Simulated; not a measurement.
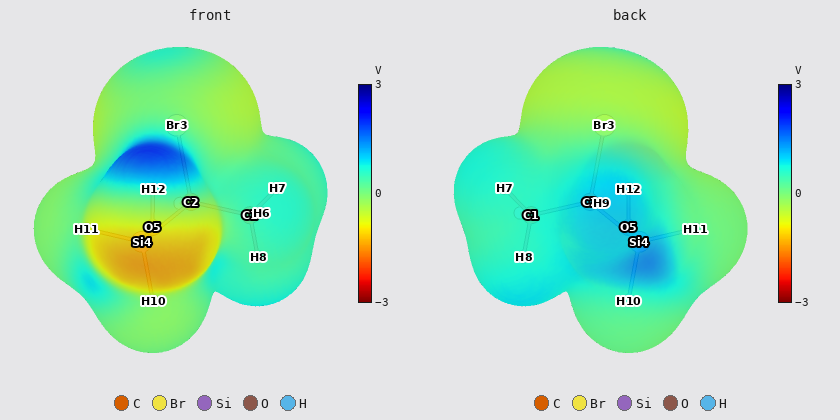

Figure. C2H7BrOSi. The molecular electrostatic potential painted on the density surface at 0.002 e/bohr³, seen from the front and from behind; red is negative and blue positive.

Method: RKS PBE/def2-SVP.

```xyz
12

C    -1.1126   -0.6185    0.9340
C     0.3561   -0.3727    0.6221
Br    1.0291    1.2073    1.6597
Si    0.7388    0.0801   -1.1965
O    -0.0113    1.5348   -1.5733
H    -1.7434    0.2252    0.5885
H    -1.2912   -0.7700    2.0175
H    -1.4491   -1.5333    0.3998
H     0.9962   -1.2060    0.9767
H     0.1294   -0.9423   -2.1127
H     2.2345    0.1098   -1.3611
H     0.2005    2.2304   -0.9205
```

Describe the electrostatic potential map.

Answer. The most negative region (about −1.4 V) lies over O5, the most positive (about +2.0 V) over H12. Br3 shows a σ-hole: about +0.6 V at the tip opposite its bond, against about 0.0 V on its flanks. O5 is a likely acceptor of a hydrogen bond.

Timing: the PBE/def2-SVP relaxation behind this (12 atoms in its input) took 18 s on 2 threads of Intel Xeon Platinum 8488C (Sapphire Rapids), with a peak memory of 0.2 GiB. The host was shared, so the time is rough. The program was a development build.
